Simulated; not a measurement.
## HfNH3OF2: molecular dynamics

HfNH3OF2, computed with RKS PBE/def2-SVP.

One setting was made poor on purpose. It belongs to a series of runs on one base structure; here: dynamics from the start. Figures and captions count atoms from 1; the log counts them from 0 in places.

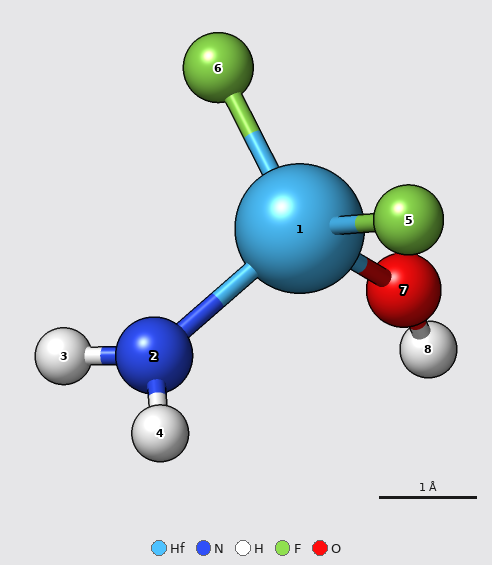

Fig. 1: The input geometry (ball-and-stick view, seen at a tilt; atoms are numbered from 1 in the order of the input). Sticks mark near contacts. Bond lengths as drawn: F–Hf 1.93 Å, Hf–N 2.04 Å, Hf–O 1.94 Å, H–N 1.03 Å and H–O 0.97 Å.

Input
```yaml
crystal:
  periodic: [false, false, false]
  atoms:
    - { symbol: Hf, position_ang: [-0.040451, 0.012289, 0.089269] }
    - { symbol: "N", position_ang: [0.035707, 0.118006, 2.123144] }
    - { symbol: H, position_ang: [-0.693568, 0.502748, 2.734779] }
    - { symbol: H, position_ang: [0.784291, -0.254749, 2.718663] }
    - { symbol: F, position_ang: [1.788148, 0.004995, -0.535231] }
    - { symbol: F, position_ang: [-1.119027, 1.500858, -0.506167] }
    - { symbol: O, position_ang: [-0.892696, -1.630088, -0.489374] }
    - { symbol: H, position_ang: [-1.332503, -2.482258, -0.369883] }
basis:
  gaussian: { orbitals: def2-SVP }
hamiltonian:
  xc: pbe
md:
  timestep: 2.5
  n_steps: 40
  ensemble: nvt_langevin
  temperature: 1500.0
  initial_velocities: maxwell_boltzmann
  seed: 916775
  friction: 0.005
```

Launch command:
```bash
dft run input.yaml --threads 2 --pin off --max-ram 3072MiB --backend cpu --events-out ev --progress --plain --runs-dir out
```

Output
```
Engine: dft, aarch64-unknown-linux-gnu
Functional definition: PBE
  parameter kappa = 0.804
  parameter beta = 0.06672455060314922
  exchange = pbe_x(kappa = kappa, mu = beta*pi^2/3)
  correlation = pbe_c(beta = beta)
1099 factors; their error is unknown
mean field evaluation 1: about -10300.8480 eV, gradient 9.8e1 eV
mean field evaluation 2: about -10169.0945 eV, gradient 2.6e2 eV
mean field evaluation 4: about -10317.5576 eV, gradient 2.3e1 eV
mean field evaluation 8: about -10318.5653 eV, gradient 2.7e-1 eV
mean field evaluation 16: about -10318.4818 eV, gradient 1.7e-3 eV
mean field -10318.48184339 eV, -379.1972136262 hartree, gradient 6.1e-5 eV, S^2 0.000000; 0 other end points of the search recorded, 0 dependent functions left out
the calculation of the forces begins
reference -10318.48191850 eV, -379.1972163865 hartree; 24, 24 occupied and 79, 79 virtual orbitals, 1099 factors
md step     0: t =     0.00 fs  T =  1312.5 K  F+E_penalty+E_count = -10318.48184339 eV  E_kin = 1.357230 eV  (28 SCF iters)
these checks for a lower state are left out or cut short: starts, cluster_reference, orbital_swaps, neighbouring_geometries, increment
1099 factors; their error is unknown
mean field -10318.01560316 eV, -379.1800796141 hartree, gradient 1.3e-5 eV, S^2 0.000000; 0 other end points of the search recorded, 0 dependent functions left out
[... from here on the field's lines of each further geometry are left out, up to the last ...]
md step     1: t =     2.50 fs  T =  1179.4 K  F+E_penalty+E_count = -10318.01560316 eV  E_kin = 1.219602 eV  (35 SCF iters)
md step     2: t =     5.00 fs  T =  1283.9 K  F+E_penalty+E_count = -10318.20303322 eV  E_kin = 1.327689 eV  (35 SCF iters)
md step     3: t =     7.50 fs  T =  1072.5 K  F+E_penalty+E_count = -10317.59871523 eV  E_kin = 1.109023 eV  (35 SCF iters)
md step     4: t =    10.00 fs  T =  1093.9 K  F+E_penalty+E_count = -10317.04927994 eV  E_kin = 1.131224 eV  (34 SCF iters)
md step     5: t =    12.50 fs  T =   860.6 K  F+E_penalty+E_count = -10316.81122792 eV  E_kin = 0.889910 eV  (29 SCF iters)
md step     6: t =    15.00 fs  T =  1396.2 K  F+E_penalty+E_count = -10318.06876099 eV  E_kin = 1.443830 eV  (35 SCF iters)
md step     7: t =    17.50 fs  T =  6311.3 K  F+E_penalty+E_count = -10314.41638037 eV  E_kin = 6.526342 eV  (34 SCF iters)
md step     8: t =    20.00 fs  T = 28102.6 K  F+E_penalty+E_count = -10312.06068963 eV  E_kin = 29.060327 eV  (75 SCF iters)
md step     9: t =    22.50 fs  T = 26732.7 K  F+E_penalty+E_count = -10311.00002691 eV  E_kin = 27.643716 eV  (56 SCF iters)
md step    10: t =    25.00 fs  T = 25507.0 K  F+E_penalty+E_count = -10310.87890790 eV  E_kin = 26.376294 eV  (50 SCF iters)
md step    11: t =    27.50 fs  T = 25446.6 K  F+E_penalty+E_count = -10310.88347115 eV  E_kin = 26.313811 eV  (55 SCF iters)
md step    12: t =    30.00 fs  T = 25439.3 K  F+E_penalty+E_count = -10310.92657346 eV  E_kin = 26.306271 eV  (55 SCF iters)
md step    13: t =    32.50 fs  T = 24548.4 K  F+E_penalty+E_count = -10311.21075462 eV  E_kin = 25.385017 eV  (315 SCF iters)
md step    14: t =    35.00 fs  T = 24045.9 K  F+E_penalty+E_count = -10311.03229170 eV  E_kin = 24.865387 eV  (59 SCF iters)
md step    15: t =    37.50 fs  T = 23656.9 K  F+E_penalty+E_count = -10310.45820553 eV  E_kin = 24.463136 eV  (55 SCF iters)
md step    16: t =    40.00 fs  T = 23095.1 K  F+E_penalty+E_count = -10310.52585324 eV  E_kin = 23.882222 eV  (55 SCF iters)
md step    17: t =    42.50 fs  T = 21481.0 K  F+E_penalty+E_count = -10310.07674282 eV  E_kin = 22.213037 eV  (51 SCF iters)
md step    18: t =    45.00 fs  T = 21433.5 K  F+E_penalty+E_count = -10309.19297472 eV  E_kin = 22.163935 eV  (52 SCF iters)
md step    19: t =    47.50 fs  T = 20288.3 K  F+E_penalty+E_count = -10308.30023932 eV  E_kin = 20.979740 eV  (45 SCF iters)
md step    20: t =    50.00 fs  T = 21307.5 K  F+E_penalty+E_count = -10309.41690210 eV  E_kin = 22.033639 eV  (43 SCF iters)
md step    21: t =    52.50 fs  T = 27065.6 K  F+E_penalty+E_count = -10305.19811580 eV  E_kin = 27.988043 eV  (42 SCF iters)
md step    22: t =    55.00 fs  T = 65666.2 K  F+E_penalty+E_count = -10304.26492450 eV  E_kin = 67.904139 eV  (81 SCF iters)
md step    23: t =    57.50 fs  T = 62687.7 K  F+E_penalty+E_count = -10304.12518287 eV  E_kin = 64.824085 eV  (104 SCF iters)
md step    24: t =    60.00 fs  T = 60578.5 K  F+E_penalty+E_count = -10304.11284007 eV  E_kin = 62.643006 eV  (109 SCF iters)
md step    25: t =    62.50 fs  T = 58908.6 K  F+E_penalty+E_count = -10304.10678393 eV  E_kin = 60.916238 eV  (96 SCF iters)
md step    26: t =    65.00 fs  T = 56910.2 K  F+E_penalty+E_count = -10304.09596091 eV  E_kin = 58.849663 eV  (87 SCF iters)
md step    27: t =    67.50 fs  T = 55654.8 K  F+E_penalty+E_count = -10304.13675451 eV  E_kin = 57.551501 eV  (96 SCF iters)
md step    28: t =    70.00 fs  T = 55124.5 K  F+E_penalty+E_count = -10304.18983230 eV  E_kin = 57.003166 eV  (122 SCF iters)
md step    29: t =    72.50 fs  T = 53645.2 K  F+E_penalty+E_count = -10304.21827511 eV  E_kin = 55.473437 eV  (115 SCF iters)
md step    30: t =    75.00 fs  T = 52750.0 K  F+E_penalty+E_count = -10304.21187867 eV  E_kin = 54.547684 eV  (88 SCF iters)
md step    31: t =    77.50 fs  T = 51931.4 K  F+E_penalty+E_count = -10304.17162377 eV  E_kin = 53.701197 eV  (83 SCF iters)
md step    32: t =    80.00 fs  T = 51103.8 K  F+E_penalty+E_count = -10304.07413465 eV  E_kin = 52.845453 eV  (82 SCF iters)
md step    33: t =    82.50 fs  T = 49861.4 K  F+E_penalty+E_count = -10303.99371451 eV  E_kin = 51.560690 eV  (79 SCF iters)
md step    34: t =    85.00 fs  T = 48854.3 K  F+E_penalty+E_count = -10303.86951710 eV  E_kin = 50.519217 eV  (76 SCF iters)
md step    35: t =    87.50 fs  T = 48303.3 K  F+E_penalty+E_count = -10303.78245671 eV  E_kin = 49.949501 eV  (63 SCF iters)
md step    36: t =    90.00 fs  T = 46962.9 K  F+E_penalty+E_count = -10303.66297194 eV  E_kin = 48.563357 eV  (68 SCF iters)
md step    37: t =    92.50 fs  T = 46299.4 K  F+E_penalty+E_count = -10303.56535307 eV  E_kin = 47.877301 eV  (55 SCF iters)
md step    38: t =    95.00 fs  T = 44774.6 K  F+E_penalty+E_count = -10303.40277378 eV  E_kin = 46.300475 eV  (66 SCF iters)
md step    39: t =    97.50 fs  T = 43374.6 K  F+E_penalty+E_count = -10303.24727778 eV  E_kin = 44.852813 eV  (54 SCF iters)
the calculation of the forces begins
reference -10303.21238834 eV, -378.6360715035 hartree; 24, 24 occupied and 79, 79 virtual orbitals, 1099 factors
1099 factors; their error is unknown
mean field evaluation 608: about -10278.5422 eV, gradient 1.4e1 eV
mean field evaluation 640: about -10274.6226 eV, gradient 6.6e1 eV
mean field evaluation 672: about -10301.7170 eV, gradient 1.6e1 eV
mean field evaluation 704: about -10303.2116 eV, gradient 7.7e-2 eV
mean field -10303.21227823 eV, -378.6360674569 hartree, gradient 1.9e-5 eV, S^2 0.000000; 9 other end points of the search recorded, 0 dependent functions left out
the calculation of the forces begins
reference -10303.21238834 eV, -378.6360715035 hartree; 24, 24 occupied and 79, 79 virtual orbitals, 1099 factors
md step    40: t =   100.00 fs  T = 43185.3 K  F+E_penalty+E_count = -10303.21227823 eV  E_kin = 44.657033 eV  (565 SCF iters)
```

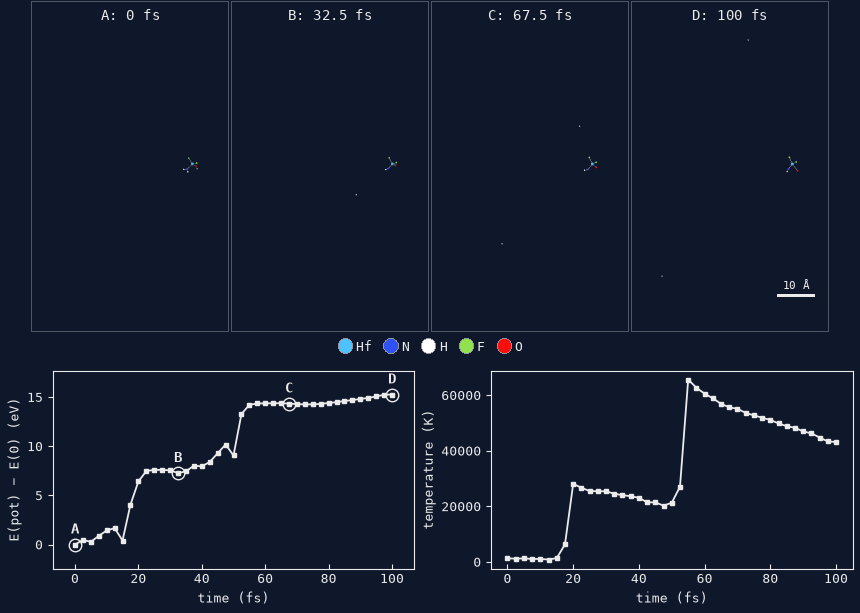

Fig. 2: Frames of the molecular dynamics (ball-and-stick, seen at a tilt) above the curves, on which the letters mark them. The trajectory kept here has 41 frames over 100 fs. The temperature starts at 1312 K, ranges from 861 to 65666 K and averages 49760 K over the second half. The potential energy ends 15.270 eV above its first value. After an unweighted best fit of the last frame on the first, the root-mean-square displacement is 20.87 Å, and H3 has moved furthest (43.74 Å).

```
Total energy: -10303.21238834 eV, -378.6360715035 hartree
Atom 0 at     0.171456     0.021024     0.000621 Å, force    -2.178659    -4.069878    -4.433521 eV/Å
Atom 1 at     0.775180     0.651158     1.568345 Å, force     2.100007     1.721598     4.502468 eV/Å
Atom 2 at   -18.435007     4.112717    48.285617 Å, force    -0.000000     0.000002    -0.000005 eV/Å
Atom 3 at     1.475800     1.051857     2.196929 Å, force     0.035263     0.036650     0.351197 eV/Å
Atom 4 at     1.497292     0.197404    -1.299820 Å, force     1.319556     0.152495    -0.763111 eV/Å
Atom 5 at    -1.047210     1.196255    -1.081498 Å, force     0.166731    -0.652643     1.060656 eV/Å
Atom 6 at     1.107200    -2.007814     0.882464 Å, force    -1.442914     2.811780    -0.717683 eV/Å
Atom 7 at   -34.914412    10.455363   -17.958886 Å, force     0.000016    -0.000004    -0.000001 eV/Å
Dipole moment:    -1.932267     0.485494     1.270408 e Å
```

Trajectory as extended XYZ (Å, eV, eV/Å), 12 of the 41 frames kept, from step=0 to step=40
```
8
Properties=species:S:1:pos:R:3:forces:R:3 step=0 time_fs=0.0 energy=-10318.48184 temperature=1312.5
Hf   -0.0405    0.0123    0.0893   -0.0069  -0.0177   0.0013
N     0.0357    0.1180    2.1231    0.0037   0.0108  -0.0086
H    -0.6936    0.5027    2.7348   -0.0021  -0.0017   0.0024
H     0.7843   -0.2547    2.7187    0.0000  -0.0028   0.0020
F     1.7881    0.0050   -0.5352   -0.0027   0.0027   0.0011
F    -1.1190    1.5009   -0.5062    0.0036   0.0014   0.0024
O    -0.8927   -1.6301   -0.4894    0.0002   0.0004  -0.0003
H    -1.3325   -2.4823   -0.3699    0.0042   0.0068  -0.0002
8
Properties=species:S:1:pos:R:3:forces:R:3 step=4 time_fs=10.0 energy=-10317.04928 temperature=1093.9
Hf   -0.0492   -0.0010    0.1077    1.9098   0.2808  -3.6344
N     0.0493    0.2087    1.9968   -1.1196   1.8628   7.2514
H    -0.6729    0.5683    3.0039    3.1814  -1.4823  -3.9520
H     1.1029    0.2702    2.2303   -1.6396   0.0126   0.3637
F     1.8063    0.0628   -0.6171   -0.9090  -0.0860   0.5254
F    -1.0865    1.4201   -0.6060   -0.6282   0.7735  -0.2851
O    -0.9441   -1.5864   -0.4171   -1.8914  -2.4029   0.1118
H    -1.6260   -2.2908   -0.2106    1.0965   1.0414  -0.3809
8
Properties=species:S:1:pos:R:3:forces:R:3 step=7 time_fs=17.5 energy=-10314.41638 temperature=6311.3
Hf   -0.0487   -0.0124    0.1130    1.1844  -0.0231  -2.1391
N     0.0927    0.3109    2.0511   13.0601  -4.2778 -29.9981
H    -0.1849    0.4082    2.7217  -14.7820   4.2011  31.9150
H     1.0307    0.5843    2.2669    1.9425   0.3238  -0.4119
F     1.7852    0.1016   -0.6553   -1.0605  -0.1697   0.5609
F    -1.0904    1.3921   -0.6700   -0.2130   0.3105  -0.0156
O    -1.0241   -1.6055   -0.3773   -1.1408  -1.0006   0.3909
H    -1.8230   -2.1681   -0.1924    1.0094   0.6358  -0.3020
8
Properties=species:S:1:pos:R:3:forces:R:3 step=11 time_fs=27.5 energy=-10310.88347 temperature=25446.6
Hf   -0.0425   -0.0196    0.1061   -1.1616  -1.5495  -5.8812
N     0.4037    0.4068    1.8140    2.1218   2.1710   5.7169
H    -2.8460    1.0249    9.2639    0.0000   0.0000  -0.0002
H     1.0643    1.0116    2.3923   -0.9532  -0.8738  -0.4142
F     1.7286    0.1378   -0.6893   -0.1629  -0.1790   0.0069
F    -1.0782    1.3618   -0.7536   -0.1421   0.3706   0.1304
O    -1.1469   -1.6473   -0.3182    3.1084   1.2011   0.4649
H    -1.9972   -1.9990   -0.2944   -2.8104  -1.1403  -0.0235
8
Properties=species:S:1:pos:R:3:forces:R:3 step=15 time_fs=37.5 energy=-10310.45821 temperature=23656.9
Hf   -0.0444   -0.0225    0.0765   -0.5925   0.1272  -0.0550
N     0.7811    0.5818    1.8513   -0.8850   0.7970   1.4566
H    -5.3651    1.5443   15.4800    0.0000   0.0000   0.0000
H     0.8490    1.2707    2.6878   -0.0168  -1.2026  -1.5247
F     1.6700    0.1612   -0.7298    0.4296  -0.3235  -0.7479
F    -1.0657    1.3454   -0.8344    0.1554  -0.1246   0.3541
O    -1.2188   -1.6672   -0.2428   -4.3580   0.4123  -0.2832
H    -2.3877   -1.7248   -0.4237    5.2674   0.3142   0.8001
8
Properties=species:S:1:pos:R:3:forces:R:3 step=18 time_fs=45.0 energy=-10309.19297 temperature=21433.5
Hf   -0.0415   -0.0258    0.0558   -0.2173   1.3719   1.1586
N     1.0311    0.7183    1.9210   -1.9858  -0.0742  -0.1093
H    -7.1318    1.8988   19.9232    0.0000   0.0000   0.0000
H     0.6815    1.3405    2.7426    0.4255  -0.8892  -1.2786
F     1.6353    0.1768   -0.7908    0.5157  -0.5069  -0.8258
F    -1.0595    1.3326   -0.8906    0.3358  -0.4758   0.6410
O    -1.2339   -1.6486   -0.1776   -4.6127   1.2924  -1.2178
H    -2.4921   -1.4735   -0.5557    5.5388  -0.7182   1.6319
8
Properties=species:S:1:pos:R:3:forces:R:3 step=22 time_fs=55.0 energy=-10304.26492 temperature=65666.2
Hf   -0.0338   -0.0252    0.0338   -0.2622   0.9099   0.6276
N     1.2290    0.8498    1.9501   -2.4084  -0.4608  -0.4435
H    -9.4937    2.3050   25.5972    0.0000   0.0000   0.0000
H     0.4699    1.3249    2.5744    0.9976  -0.3470  -0.5430
F     1.6161    0.1823   -0.8893    0.3940  -0.6360  -0.5847
F    -1.0433    1.3030   -0.9592    0.1065  -0.2456   0.5978
O    -1.0969   -1.6490   -0.0694    0.8178   0.8696   0.2111
H    -3.8621   -0.7921   -1.3964    0.3546  -0.0902   0.1346
8
Properties=species:S:1:pos:R:3:forces:R:3 step=25 time_fs=62.5 energy=-10304.10678 temperature=58908.6
Hf   -0.0184   -0.0234    0.0239    2.5035   2.5842   0.6595
N     1.2867    0.8846    1.9264   -1.7423  -0.8218  -1.1132
H   -11.2061    2.6234   29.6783    0.0000   0.0000   0.0000
H     0.5102    1.3037    2.5154    0.3492   0.1455   0.1366
F     1.6330    0.1915   -0.9697   -0.3173  -0.5941  -0.0294
F    -1.0386    1.3060   -0.9800   -0.3940  -0.3596   0.3526
O    -0.6323   -1.7401    0.1373   -0.4005  -0.9539  -0.0060
H    -9.5650    1.2001   -4.2349    0.0014  -0.0003   0.0000
8
Properties=species:S:1:pos:R:3:forces:R:3 step=29 time_fs=72.5 energy=-10304.21827 temperature=53645.2
Hf    0.0169   -0.0158    0.0203    2.8986   1.4562   0.0644
N     1.2593    0.8969    1.7945   -1.7558  -0.9577  -0.6234
H   -13.3412    3.0650   34.9027    0.0000   0.0000   0.0000
H     0.6374    1.1508    2.6253    0.3990  -0.0159  -0.4008
F     1.6131    0.2203   -1.0721   -0.8373  -0.4299   0.4196
F    -1.0491    1.3136   -1.0037   -0.3251  -0.8625   0.5783
O    -0.0866   -1.9032    0.3795   -0.3797   0.8098  -0.0382
H   -16.7308    3.7947   -7.9414    0.0002  -0.0001   0.0000
8
Properties=species:S:1:pos:R:3:forces:R:3 step=33 time_fs=82.5 energy=-10303.99372 temperature=49861.4
Hf    0.0628   -0.0013    0.0132    2.3905  -0.6557   0.0179
N     1.1254    0.8483    1.6451   -1.1966  -1.0751   0.2077
H   -15.3061    3.5378   39.8994    0.0000   0.0000   0.0000
H     0.8227    0.9586    2.6596    0.1916   0.0828  -0.8506
F     1.5799    0.2456   -1.1442   -0.6204  -0.3030   0.2705
F    -1.0571    1.2956   -1.0406    0.0729  -1.1816   0.9754
O     0.3942   -2.0458    0.6200   -0.8380   3.1326  -0.6209
H   -23.6089    6.2981  -11.6662    0.0000   0.0000   0.0000
8
Properties=species:S:1:pos:R:3:forces:R:3 step=36 time_fs=90.0 energy=-10303.66297 temperature=46962.9
Hf    0.1078    0.0106    0.0096    0.8046  -1.7327  -1.3278
N     0.9816    0.7744    1.5455    0.0749  -0.2263   2.7591
H   -16.7031    3.8411   43.5465    0.0000   0.0000   0.0000
H     1.0934    0.9184    2.5993    0.0073   0.0765  -1.5123
F     1.5489    0.2304   -1.2046    0.1320  -0.1650  -0.2453
F    -1.0460    1.2626   -1.0654    0.1582  -1.0355   1.0450
O     0.7309   -2.0832    0.7654   -1.1770   3.0829  -0.7188
H   -28.5817    8.1114  -14.3851    0.0000   0.0000   0.0000
8
Properties=species:S:1:pos:R:3:forces:R:3 step=40 time_fs=100.0 energy=-10303.21228 temperature=43185.3
Hf    0.1715    0.0210    0.0006   -2.1787  -4.0699  -4.4335
N     0.7752    0.6512    1.5683    2.1000   1.7216   4.5025
H   -18.4350    4.1127   48.2856    0.0000   0.0000   0.0000
H     1.4758    1.0519    2.1969    0.0353   0.0366   0.3512
F     1.4973    0.1974   -1.2998    1.3196   0.1525  -0.7631
F    -1.0472    1.1963   -1.0815    0.1667  -0.6526   1.0607
O     1.1072   -2.0078    0.8825   -1.4429   2.8118  -0.7177
H   -34.9144   10.4554  -17.9589    0.0000   0.0000   0.0000
```

Key numbers

```json
{"quantity": "outcome", "value": "finished"}
{"quantity": "mean temperature over the second half", "value": "49760 K"}
{"quantity": "trajectory", "value": "40 steps, 100 fs"}
{"quantity": "ensemble", "value": "nvt_langevin"}
{"quantity": "temperature in the input", "value": "1500.0 K"}
{"quantity": "time step", "value": "2.5 fs"}
{"quantity": "potential energy (last step)", "value": "−10303.2124 eV"}
{"quantity": "mean-field energy (last step)", "value": "−10303.2124 eV"}
{"quantity": "largest force (length of the vector) (last step)", "value": "6.401 eV/Å"}
{"quantity": "hardware", "value": "2 threads of Arm Neoverse V2, 24 GiB of memory available, shared host"}
{"quantity": "wall time", "value": "1.7 min (CPU time 3.4 min)"}
{"quantity": "peak memory", "value": "0.19 GiB"}
```

Notes

A deliberately poor setting: time step. So short a trajectory is not equilibrated. The logged temperature at the start can lie below the typed one, since it is counted over all degrees of freedom. The mean temperature stays far from the 1500 K of the thermostat over the second half: the run isn't equilibrated. The integration failed: the conserved energy drifts or the temperature runs away, so the later frames and the averages aren't results; the time step is too long for this system.
